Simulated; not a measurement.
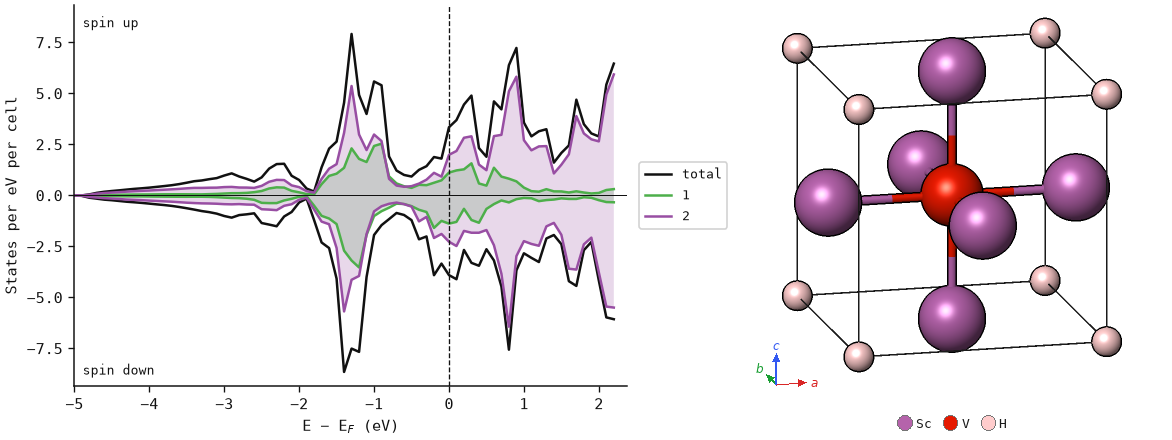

Density of states, beside the structure. Energies are counted from the Fermi level. The partial curves are projected on Löwdin-orthogonalised atomic shells. Spin-down states are drawn negative.

The material is Sc$_{3}$VH, space group Pm-3m, 5 atoms in the cell; a = 4.94 Å, b = 4.94 Å, c = 4.94 Å, α = 90.00°, β = 90.00°, γ = 90.00°.

DFT PBE, scalar-relativistic, plane waves, PAW, spin-polarised, 8×8×8 k mesh, 420 eV cutoff.

The numbered curves are projections. Which is which? The candidates: Sc, V.

1 is V; 2 is Sc.

What is the density of states at the Fermi level?

It is a metal. The density of states at the Fermi level isn't well fixed here: it changes fast, and within 0.3 eV it runs from 3.4 to 8.2 per eV and cell.

The structure is an invented one, so it need not be a known or stable phase.

Run time: the run behind this (5 atoms in its input, 2 SCF iterations) took 74 s on one thread of Intel Xeon 6975P-C (Granite Rapids), with a peak memory of 0.65 GiB. The host was shared, and the program was a development build.
